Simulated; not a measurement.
Consider CCl2O3Zn···Cl···Cl (charge −4).

The calculation's input:

```
crystal:
  periodic: [false, false, false]
  atoms:
    - {symbol: Zn, position_ang: [0.662642, 0.623563, 0.001279]}
    - {symbol: Cl, position_ang: [-4.586928, -4.744609, 15.465013]}
    - {symbol: Cl, position_ang: [-4.819861, -4.299745, -15.510423]}
    - {symbol: O, position_ang: [2.180130, 1.467523, 1.011079]}
    - {symbol: C, position_ang: [2.379614, 2.307591, 0.014001]}
    - {symbol: O, position_ang: [3.267671, 3.180723, 0.021232]}
    - {symbol: O, position_ang: [1.542054, 2.133147, -0.989955]}
    - {symbol: Cl, position_ang: [-1.524770, 0.894536, 0.769167]}
    - {symbol: Cl, position_ang: [0.899438, -1.562729, -0.781393]}
basis:
  gaussian: {orbitals: def2-TZVPD}
total_charge: -4
hamiltonian: {xc: pbe0, dispersion: d4}
scf: {omitted_lower_state_checks: [starts]}
output: {orbitals: {seedname: orbitals}}
```

Launched as:

```sh
dft run in.yaml --threads 4 --pin off --events-out ev --progress --plain --max-ram 4787MiB
```

Geometry: PBE0-D4/def2-SVPD, loosely relaxed; the highest occupied orbital lies above zero, a sign that basis and functional describe the outermost electron poorly.

Computed with RKS PBE0-D4/def2-TZVPD.

**Predict the electron density and electron localisation function between the atoms.**

C–O (1.25 Å): ρ is about 3.1 e/Å³ halfway; the ELF peaks at about 0.85 between the atoms, as expected for a short, strongly polar bond.
Zn–O (2.01 Å): ρ is about 0.54 e/Å³ halfway; the ELF peaks at about 0.85 in the valence shell of O, 0.6 Å from its nucleus, and is about 0.15 at the midpoint.
C–Zn (2.41 Å): ρ at the midpoint is about 0.34 e/Å³; the ELF is about 0.10 at the midpoint.
C–O (1.32 Å): ρ at the midpoint is about 2.6 e/Å³, with its minimum of 2.3 e/Å³ about 0.5 Å from C; the ELF peaks at about 0.85 between the atoms (a shared but strongly polarised pair).

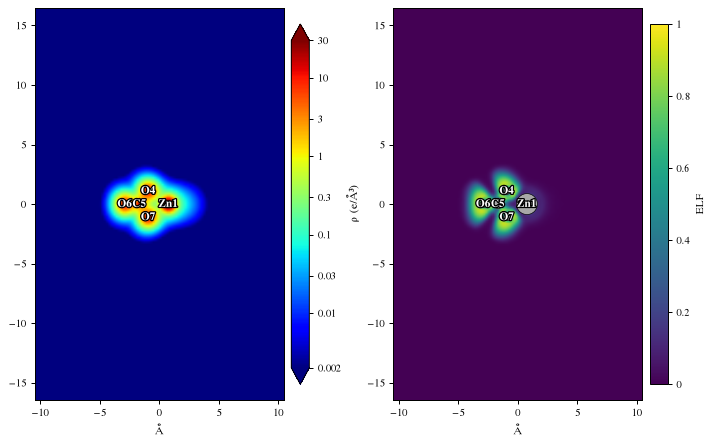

Computed electron density and electron localisation function on the plane of atoms Zn1, O7 and C5, in this order. Grey discs cover the atomic cores in the ELF map. 

Run time: the PBE0-D4/def2-TZVPD single point behind this (9 atoms in its input) took 44 s of wall time on 4 threads of Intel Xeon at 2.5 GHz. The host was shared with other jobs. The program was a development build.
